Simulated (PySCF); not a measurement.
# C2H12NOPSi2: NMR shielding calculation

- system: C2H12NOPSi2
- method: GIAO PBE0/pcSseg-1 NMR shielding, non-relativistic, gas phase (PySCF 2.14.0)

The geometry comes from this level: GFN2-xTB. Figures and captions count atoms from 1; the log counts them from 0 in places.

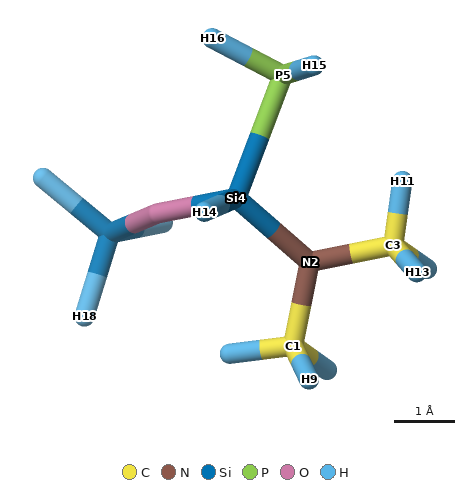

Figure 1. The structure (stick view, seen at a tilt; atoms are numbered from 1 in the order of the input).

Key numbers:

| quantity | value |
| --- | --- |
| outcome | converged |
| total energy | −1133.149964 hartree |
| HOMO | −6.51 eV |
| LUMO | 0.21 eV |
| dipole moment | 1.30 D |
| isotropic shielding, C | 147.9 to 149.0 ppm |
| isotropic shielding, N | 227.5 ppm |
| isotropic shielding, Si | 365.0 to 394.1 ppm |
| isotropic shielding, P | 605.3 ppm |
| isotropic shielding, O | 298.4 ppm |
| hardware | 1 CPU thread, shared host |
| wall time | 46 s |
| peak memory | 0.91 GiB |

Input file:
```
{"job": {"kind": "nmr", "xc": "PBE0", "basis": "pcSseg-1"}, "charge": 0, "multiplicity": 1}
C     -1.051249     1.149888    -1.217197
N     -0.978297     0.163436    -0.169195
C     -2.257261    -0.419151     0.147198
Si     0.336014     0.171238     0.931953
P      0.239795    -1.778761     2.020954
O      1.720057     0.265646     0.095087
Si     2.697340    -0.078181    -1.151466
H     -0.049132     1.496518    -1.450885
H     -1.662860     2.010447    -0.921980
H     -1.492249     0.707564    -2.114138
H     -2.125776    -1.195836     0.900379
H     -2.689665    -0.872144    -0.749130
H     -2.961788     0.329023     0.530324
H      0.455332     1.364512     1.785159
H     -0.506847    -1.285318     3.075551
H      1.429761    -1.577036     2.692412
H      2.187499    -1.231463    -1.888460
H      2.703676     1.122455    -1.989680
H      3.995843    -0.333586    -0.534348
```

The first line tells a small driver script what to run in PySCF; the rest is the geometry in Å.

Launch command:
```bash
OMP_NUM_THREADS=1 python <driver script> task.json out
```

Output:
```
coarse grid: 16632 points
cycle   1  E = -1132.9842924021  dE =  6.521e-01  |g| = 7.977e-01  |ddm| = 3.856e+00
cycle   2  E = -1132.7914629203  dE =  1.928e-01  |g| = 1.279e+00  |ddm| = 1.749e+00
cycle   3  E = -1133.0992816235  dE = -3.078e-01  |g| = 1.001e-01  |ddm| = 1.228e+00
cycle   4  E = -1133.1008833247  dE = -1.602e-03  |g| = 5.206e-02  |ddm| = 1.443e-01
cycle   5  E = -1133.1014825245  dE = -5.992e-04  |g| = 1.358e-02  |ddm| = 6.187e-02
cycle   6  E = -1133.1015176654  dE = -3.514e-05  |g| = 4.116e-03  |ddm| = 1.602e-02
cycle   7  E = -1133.1015209869  dE = -3.321e-06  |g| = 6.016e-04  |ddm| = 3.713e-03
final grid: 144864 points
cycle   8  E = -1133.1499454981  dE = -2.441e-05  |g| = 9.308e-03  |ddm| = 2.294e-02
cycle   9  E = -1133.1499276181  dE =  1.788e-05  |g| = 1.330e-02  |ddm| = 1.840e-02
cycle  10  E = -1133.1499633596  dE = -3.574e-05  |g| = 1.469e-03  |ddm| = 1.123e-02
cycle  11  E = -1133.1499637935  dE = -4.339e-07  |g| = 1.539e-04  |ddm| = 1.180e-03
cycle  12  E = -1133.1499637985  dE = -5.049e-09  |g| = 4.060e-05  |ddm| = 1.860e-04
cycle  13  E = -1133.1499637988  dE = -3.051e-10  |g| = 1.638e-05  |ddm| = 5.013e-05
```

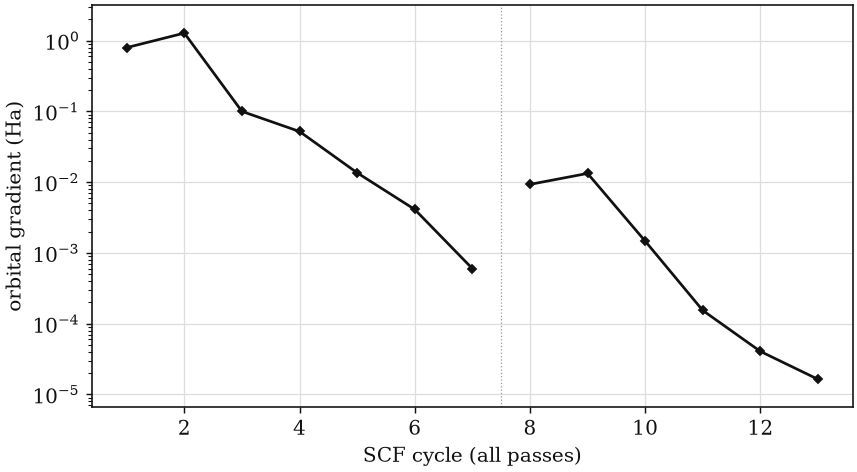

Figure 2. Convergence of the self-consistent field: orbital gradient against the SCF cycle. The dotted line marks the change from a coarse to the final integration grid. The first 7 cycles use a coarse grid, the final grid takes over at cycle 8, and the field converges after 13 cycles in all.

```
converged SCF energy = -1133.1499637988

GIAO shielding tensors (ppm)
atom      isotropic    diamagn.    paramagn.     s11        s22        s33       span
  0 C      148.991     246.372     -97.381    122.935    138.930    185.108     62.173
  1 N      227.471     330.697    -103.226    194.016    224.364    264.033     70.017
  2 C      147.914     244.744     -96.830    126.542    134.085    183.117     56.575
  3 Si     365.037     882.910    -517.873    330.056    372.566    392.489     62.433
  4 P      605.317     969.644    -364.327    543.611    621.779    650.563    106.952
  5 O      298.357     401.477    -103.121    239.335    305.793    349.941    110.606
  6 Si     394.107     880.483    -486.376    356.057    363.618    462.646    106.589
  7 H       28.577      32.622      -4.045     22.909     29.011     33.810     10.901
  8 H       29.246      29.942      -0.696     24.576     26.565     36.596     12.020
  9 H       29.264      30.782      -1.518     25.117     26.588     36.087     10.970
 10 H       29.014      31.197      -2.183     22.763     31.117     33.162     10.399
 11 H       29.214      29.771      -0.556     24.935     26.530     36.178     11.244
 12 H       29.373      29.130       0.243     24.831     26.671     36.617     11.786
 13 H       25.926      31.201      -5.275     22.902     23.665     31.212      8.311
 14 H       30.728      31.251      -0.523     25.344     28.152     38.688     13.343
 15 H       30.712      30.972      -0.261     25.291     27.924     38.921     13.630
 16 H       26.569      30.685      -4.115     23.043     25.400     31.265      8.222
 17 H       26.563      29.758      -3.195     22.892     25.093     31.703      8.810
 18 H       26.624      28.934      -2.310     22.801     24.834     32.236      9.435
```

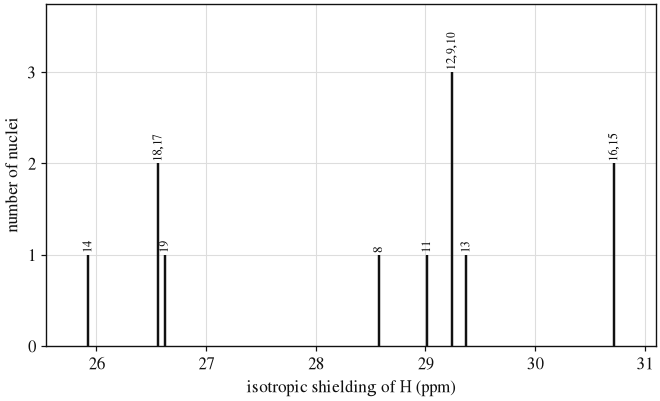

Figure 3. Isotropic shieldings of the hydrogen nuclei in this fixed geometry, labelled by atom number; shielding grows to the right, so chemical shift grows to the left. The least shielded is H14 (25.9 ppm), the most shielded H15 (30.7 ppm).

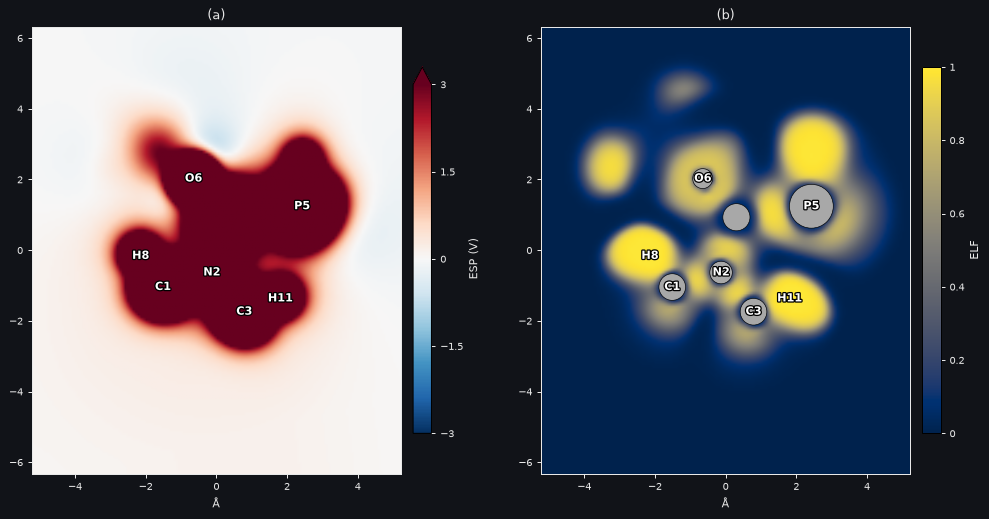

Figure 4. (a) electrostatic potential; (b) ELF on the plane of atoms C1, N2 and C3. Grey discs, where drawn, cover atomic cores. Atoms in the plane: C, N, P, O and H. C–N (1.44 Å): the ELF peaks at about 0.90 between the atoms (a covalent bond). C–H (1.09 Å): the ELF climbs to about 1 towards the hydrogen, as it does in any bond to H (a covalent bond by its length).

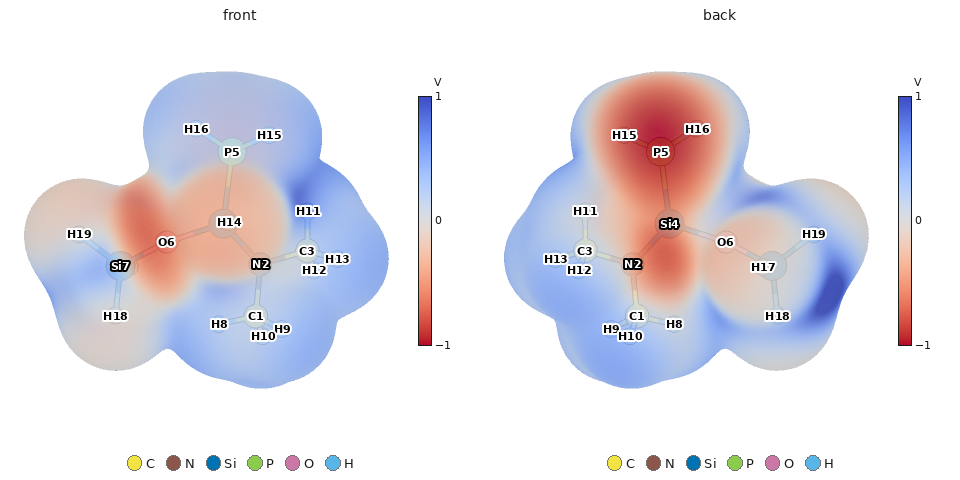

Figure 5. The electrostatic potential painted on the density surface at 0.001 e/bohr³, seen face on and from behind; the colour scale runs from red (negative) to blue (positive). Its dipole moment is 1.30 D.

Hardware: one thread of Arm Neoverse V1. The machine was shared with other jobs.
